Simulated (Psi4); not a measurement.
# C3H9Sb (trimethylantimony) at wB97M-V/def2-SVP (core potential)

What is the energy change on altering one bond length of C3H9Sb (trimethylantimony) at wB97M-V/def2-SVP (core potential)? Input form: a QCSchema input.

The calculation is run with Psi4 1.11.

2 further runs of the same task are left out: 2 set aside as unsound or not needed. Runs told in other sessions of the task aren't counted.

**1. The structure to begin with**

The species is C3H9Sb (13 atoms), meant as a singlet with charge 0. SMILES: `C[Sb](C)C`. The coordinates come from a PBE0-D4/def2-TZVP relaxation.

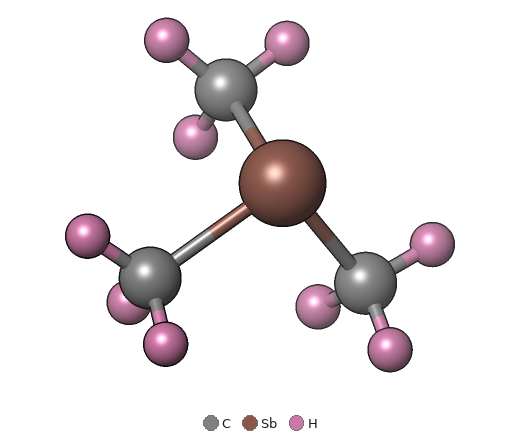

Viewed from a chosen angle; carbon grey, antimony brown, hydrogen pink.

**2. A single-point energy at wB97M-V/def2-SVP (core potential)**

Contents of job.json:

```json
{
 "schema_name": "qcschema_input",
 "schema_version": 1,
 "molecule": {
  "schema_name": "qcschema_molecule",
  "schema_version": 2,
  "symbols": ["C", "Sb", "C", "C", "H", "H", "H", "H", "H", "H", "H", "H", "H"],
  "geometry": [-1.18497166, 3.04931877, -1.12769406, 1.23323527, -0.14830571, -1.86464946, 2.92522045, -0.14118144, 1.84380578, -1.6000878, -2.92508817, -0.92791222, -0.05948858, 4.7754324, -1.08224615, -2.14179669, 2.80832199, 0.68251238, -2.58941612, 3.21803351, -2.6268138, 1.46064491, 0.00425188, 3.28751874, 3.99193305, -1.88237509, 2.12424114, 4.21580891, 1.45675207, 2.01509056, -0.72342496, -4.7830102, -0.76089822, -3.02031147, -2.99865521, -2.41985099, -2.50732642, -2.43349482, 0.85693411],
  "molecular_charge": 0,
  "molecular_multiplicity": 1,
  "fix_symmetry": "c1"
 },
 "driver": "energy",
 "model": {
  "method": "wb97m-v",
  "basis": "def2-SVP"
 },
 "keywords": {
  "reference": "rks",
  "puream": true,
  "e_convergence": 1e-09,
  "d_convergence": 1e-08,
  "scf_type": "pk",
  "dft_radial_points": 99,
  "dft_spherical_points": 590
 }
}
```

Run with:

```
$ psi4 --qcschema job.json -n 1 --memory 2200MB
```

stdout:

```text
[...]
    !!!  WARNING: ECP capability is in beta. Please check occupations closely.  !!!
[...]
  Running in c1 symmetry.
[...]
  Nuclear repulsion =  208.560504703400767
[...]
  Multiplicity = 1
[...]
  Nalpha       = 25
  Nbeta        = 25
[...]
    Number of basis functions: 113
[...]
   @RKS iter   1:  -359.38139960579269   -2.08611e+00   7.15418e-03 ADIIS/DIIS
[...]
   @RKS iter  11:  -359.75302658535901   -9.37916e-12   4.59918e-09 DIIS
[...]
    Orbital Energies [Eh]
    ---------------------
    Doubly Occupied:
       1A    -10.346967     2A    -10.346959     3A    -10.346931
       4A     -5.849778     5A     -4.067000     6A     -4.066999
       7A     -4.060382     8A     -1.399405     9A     -1.399405
      10A     -1.393719    11A     -1.393718    12A     -1.390622
      13A     -0.828310    14A     -0.783257    15A     -0.783246
      16A     -0.608433    17A     -0.519823    18A     -0.507988
      19A     -0.507971    20A     -0.490914    21A     -0.490898
      22A     -0.485446    23A     -0.379900    24A     -0.379889
      25A     -0.308497
[...]
  @RKS Final Energy:  -359.75302658535901
   => Energetics <=
    Nuclear Repulsion Energy =            208.5605047034007669
    One-Electron Energy =                -994.1251748278779132
    Two-Electron Energy =                 452.4782092790230195
    DFT Exchange-Correlation Energy =     -26.8564613028405752
    Empirical Dispersion Energy =           0.0000000000000000
    VV10 Nonlocal Energy =                  0.1898955629356823
    Total Energy =                       -359.7530265853590095
[...]
 Multipole Moments:
 ------------------------------------------------------------------------------------
     Multipole            Electronic (a.u.)      Nuclear  (a.u.)        Total (a.u.)
 ------------------------------------------------------------------------------------
 L = 1.  Multiply by 2.5417464519 to convert [e a0] to [Debye]
 Dipole X            :         17.0474878          -17.1751819           -0.1276941
 Dipole Y            :         -2.0500095            2.0652837            0.0152743
 Dipole Z            :        -25.7759857           25.9690968            0.1931111
 Magnitude           :                                                    0.2320150
[...]
```

The result, in JSON:

```text
{
 "driver": "energy",
 "model": {
  "method": "wb97m-v",
  "basis": "def2-SVP"
 },
 "success": true,
 "return_result": -359.753026585359,
 "properties": {
  "calcinfo_nbasis": 113,
  "calcinfo_nmo": 113,
  "calcinfo_nalpha": 25,
  "calcinfo_nbeta": 25,
  "calcinfo_natom": 13,
  "nuclear_repulsion_energy": 208.56050470340077,
  "return_energy": -359.753026585359,
  "scf_one_electron_energy": -994.1251748278779,
  "scf_two_electron_energy": 452.478209279023,
  "scf_vv10_energy": 0.18989556293568227,
  "scf_xc_energy": -26.856461302840575,
  "scf_dipole_moment": [-0.12769407878457173, 0.015274255119489766, 0.19311110829456624],
  "scf_total_energy": -359.753026585359,
  "scf_iterations": 11
 }
}
```

Run time: 5.8 min. Hardware: 1 thread of Intel Xeon Platinum 8375C at 2.90GHz (Ice Lake), shared host; peak memory 1.1 GiB.

**3. The distorted shape at the same level**

Contents of c3h9sb.json:

```json
{
 "schema_name": "qcschema_input",
 "schema_version": 1,
 "molecule": {
  "schema_name": "qcschema_molecule",
  "schema_version": 2,
  "symbols": ["C", "Sb", "C", "C", "H", "H", "H", "H", "H", "H", "H", "H", "H"],
  "geometry": [-0.75998738, 3.46582385, -1.26820087, 1.65821956, 0.26819938, -2.00515627, 3.35020474, 0.27532365, 1.70329897, -1.6000878, -2.92508817, -0.92791222, 0.36549571, 5.19193749, -1.22275296, -1.7168124, 3.22482708, 0.54200558, -2.16443183, 3.6345386, -2.76732061, 1.8856292, 0.42075697, 3.14701194, 4.41691734, -1.46587, 1.98373433, 4.6407932, 1.87325716, 1.87458375, -0.72342496, -4.7830102, -0.76089822, -3.02031147, -2.99865521, -2.41985099, -2.50732642, -2.43349482, 0.85693411],
  "molecular_charge": 0,
  "molecular_multiplicity": 1,
  "fix_symmetry": "c1",
  "fix_com": true,
  "fix_orientation": true
 },
 "driver": "energy",
 "model": {
  "method": "wb97m-v",
  "basis": "def2-SVP"
 },
 "keywords": {
  "puream": true,
  "e_convergence": 1e-09,
  "d_convergence": 1e-08,
  "scf_type": "pk",
  "dft_radial_points": 99,
  "dft_spherical_points": 590
 }
}
```

Run with:

```
$ psi4 --qcschema c3h9sb.json -n 1 --memory 2200MB
```

stdout:

```text
[...]
    !!!  WARNING: ECP capability is in beta. Please check occupations closely.  !!!
[...]
  Running in c1 symmetry.
[...]
  Nuclear repulsion =  201.123291989432545
[...]
  Multiplicity = 1
[...]
  Nalpha       = 25
  Nbeta        = 25
[...]
    Number of basis functions: 113
[...]
   @RKS iter   1:  -359.35069652778338   -2.34343e+00   7.24606e-03 DIIS/ADIIS
[...]
   @RKS iter  13:  -359.73571126404511   -1.13687e-12   2.41119e-09 DIIS
[...]
    Orbital Energies [Eh]
    ---------------------
    Doubly Occupied:
       1A    -10.350835     2A    -10.350816     3A    -10.350498
       4A     -5.858485     5A     -4.075833     6A     -4.074996
       7A     -4.069112     8A     -1.406843     9A     -1.406453
      10A     -1.401818    11A     -1.401215    12A     -1.398749
      13A     -0.820875    14A     -0.786268    15A     -0.770119
      16A     -0.609521    17A     -0.515731    18A     -0.510772
      19A     -0.499501    20A     -0.493566    21A     -0.483206
      22A     -0.481553    23A     -0.385776    24A     -0.359015
      25A     -0.309322
[...]
  @RKS Final Energy:  -359.73571126404511
   => Energetics <=
    Nuclear Repulsion Energy =            201.1232919894325448
    One-Electron Energy =                -979.1779209191047357
    Two-Electron Energy =                 444.9340660838948907
    DFT Exchange-Correlation Energy =     -26.8060257587630524
    Empirical Dispersion Energy =           0.0000000000000000
    VV10 Nonlocal Energy =                  0.1908773404952219
    Total Energy =                       -359.7357112640451078
[...]
 Multipole Moments:
 ------------------------------------------------------------------------------------
     Multipole            Electronic (a.u.)      Nuclear  (a.u.)        Total (a.u.)
 ------------------------------------------------------------------------------------
 L = 1.  Multiply by 2.5417464519 to convert [e a0] to [Debye]
 Dipole X            :        -45.2098852           45.2563556            0.0464704
 Dipole Y            :        -13.5067897           13.7292288            0.2224391
 Dipole Z            :         48.0166362          -47.8420320            0.1746042
 Magnitude           :                                                    0.2865751
[...]
```

The result, in JSON:

```text
{
 "driver": "energy",
 "model": {
  "method": "wb97m-v",
  "basis": "def2-SVP"
 },
 "success": true,
 "return_result": -359.7357112640451,
 "properties": {
  "calcinfo_nbasis": 113,
  "calcinfo_nmo": 113,
  "calcinfo_nalpha": 25,
  "calcinfo_nbeta": 25,
  "calcinfo_natom": 13,
  "nuclear_repulsion_energy": 201.12329198943254,
  "return_energy": -359.7357112640451,
  "scf_one_electron_energy": -979.1779209191047,
  "scf_two_electron_energy": 444.9340660838949,
  "scf_vv10_energy": 0.19087734049522193,
  "scf_xc_energy": -26.806025758763052,
  "scf_dipole_moment": [0.0464703857136044, 0.222439115826365, 0.17460421527064796],
  "scf_total_energy": -359.7357112640451,
  "scf_iterations": 13
 }
}
```

Wall time 6.7 min (1 thread of Intel Xeon Platinum 8375C at 2.90GHz (Ice Lake), shared host); peak memory 1.1 GiB.

**4. What came out**

Level: wB97M-V/def2-SVP (core potential).

```
                                                          quantity          value
                                         first shape: total energy  -359.75303 Eh
                                        first shape: dipole moment         0.59 D
                                          first shape: HOMO energy       -8.39 eV
                                          first shape: LUMO energy        2.46 eV
                                        first shape: HOMO–LUMO gap       10.86 eV
                                     distorted shape: total energy  -359.73571 Eh
                                    distorted shape: dipole moment         0.73 D
                                      distorted shape: HOMO energy       -8.42 eV
                                      distorted shape: LUMO energy        1.64 eV
                                    distorted shape: HOMO–LUMO gap       10.06 eV
energy change with the Sb2–C4 bond stretched from 2.157 to 2.481 Å       0.471 eV
```

With the Sb2–C4 bond stretched from 2.157 to 2.481 Å the energy rises by 0.47 eV (45.5 kJ/mol). The first shape isn't relaxed at this level, so the change isn't measured from a minimum.
